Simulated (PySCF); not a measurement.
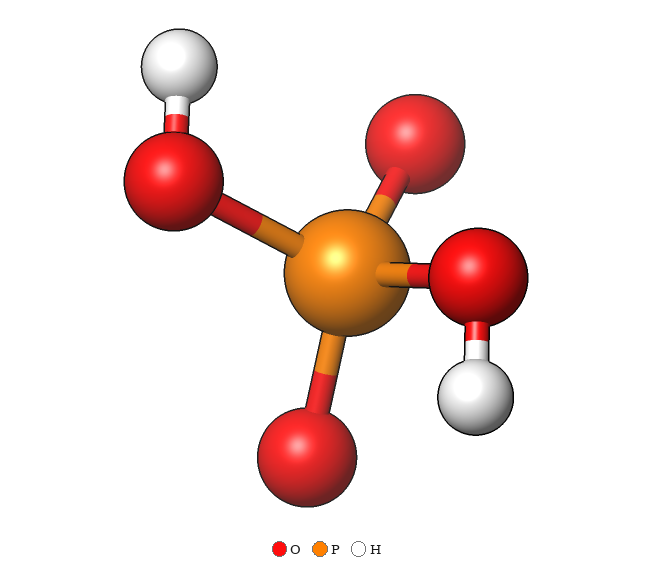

Ball-and-stick drawing of a structure.

The species has charge −1 and is a spin singlet. Computed geometry: PBE0-D3(BJ)/def2-SVP optimisation. No frequency run is at hand to confirm it as a minimum.

Which formula does it have?

H2O4P(-), 7 atoms: 2 hydrogen, 4 oxygen and 1 phosphorus.

Does it have rings?

It has no ring.

Timing: the PBE0-D3(BJ)/def2-SVP geometry optimisation behind this (7 atoms in its input) took 69 s of wall time on one thread of Intel Xeon at 2.5 GHz, with a peak memory of 0.37 GiB. The host was shared with other jobs.
